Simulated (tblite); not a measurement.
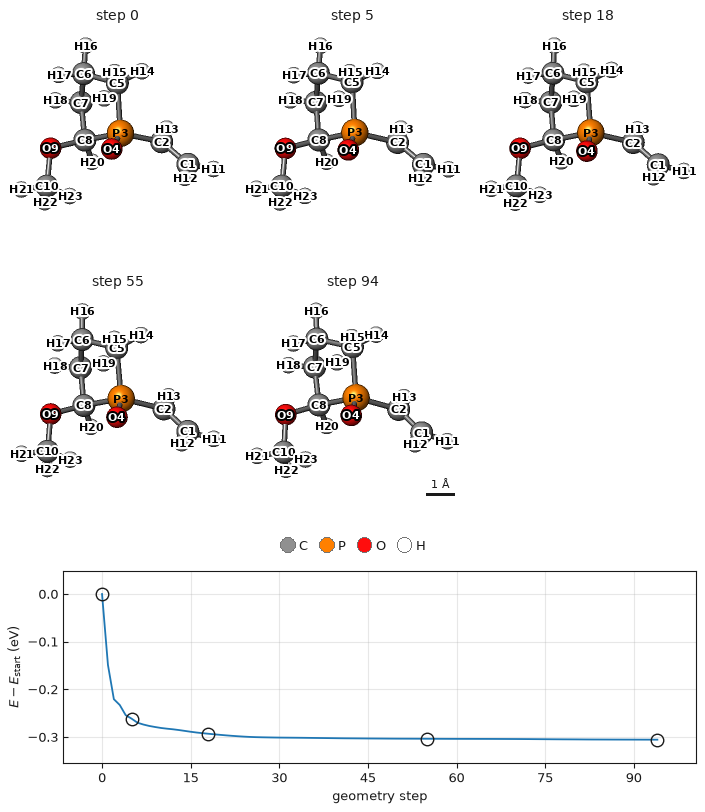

Frames of a relaxation of C7H13O2P, marked on the history of the run. Style: ball-and-stick. Shown at a tilt.

Theory: GFN2-xTB geometry optimisation, gas phase (tblite). 

Question: What happens along the run?

Answer: After 94 geometry steps the energy has fallen by 0.305 eV. The atom that moves furthest after the best rigid fit is H11 (0.27 Å). By element the largest moves are H 0.27 Å, O 0.19 Å, C 0.12 Å, P 0.07 Å. Near-neighbour distances that change, for instance: C2–P3 1.744 → 1.816 Å, P3–C8 1.833 → 1.884 Å, P3–O4 1.515 → 1.467 Å, C8–O9 1.433 → 1.402 Å. Among the angles between lasting bonds that change: C2–P3–O4 123.2° → 114.5°, C1–C2–H13 117.2° → 122.6°, O4–P3–C5 111.4° → 115.9°. From step 0 to 5: O4 moves most (0.07 Å), energy −0.261 eV. From step 5 to 18: O4 moves most (0.14 Å), energy −0.032 eV. From step 18 to 55: H atoms move most (0.09 Å), energy −0.010 eV. From step 55 to 94: H22 moves most (0.14 Å), energy −0.002 eV.

```json
{"step": "0", "E − E(0), eV": "0.0000"}
{"step": "1", "E − E(0), eV": "-0.1487"}
{"step": "2", "E − E(0), eV": "-0.2205"}
{"step": "3", "E − E(0), eV": "-0.2327"}
{"step": "4", "E − E(0), eV": "-0.2540"}
{"step": "5", "E − E(0), eV": "-0.2613"}
{"step": "6", "E − E(0), eV": "-0.2699"}
{"step": "7", "E − E(0), eV": "-0.2737"}
{"step": "8", "E − E(0), eV": "-0.2767"}
{"step": "9", "E − E(0), eV": "-0.2789"}
{"step": "10", "E − E(0), eV": "-0.2809"}
{"step": "14", "E − E(0), eV": "-0.2870"}
{"step": "19", "E − E(0), eV": "-0.2942"}
{"step": "23", "E − E(0), eV": "-0.2983"}
{"step": "28", "E − E(0), eV": "-0.3007"}
{"step": "32", "E − E(0), eV": "-0.3013"}
{"step": "37", "E − E(0), eV": "-0.3020"}
{"step": "41", "E − E(0), eV": "-0.3026"}
{"step": "45", "E − E(0), eV": "-0.3030"}
{"step": "50", "E − E(0), eV": "-0.3033"}
{"step": "54", "E − E(0), eV": "-0.3035"}
{"step": "59", "E − E(0), eV": "-0.3037"}
{"step": "63", "E − E(0), eV": "-0.3038"}
{"step": "67", "E − E(0), eV": "-0.3039"}
{"step": "72", "E − E(0), eV": "-0.3042"}
{"step": "76", "E − E(0), eV": "-0.3046"}
{"step": "81", "E − E(0), eV": "-0.3050"}
{"step": "85", "E − E(0), eV": "-0.3052"}
{"step": "90", "E − E(0), eV": "-0.3053"}
{"step": "94", "E − E(0), eV": "-0.3055"}
```

The GFN2-xTB geometry optimisation behind this (23 atoms in its input) took 0.89 s of wall time on one thread of Arm Neoverse V1, with a peak memory of 0.18 GiB. The host was shared with other jobs.
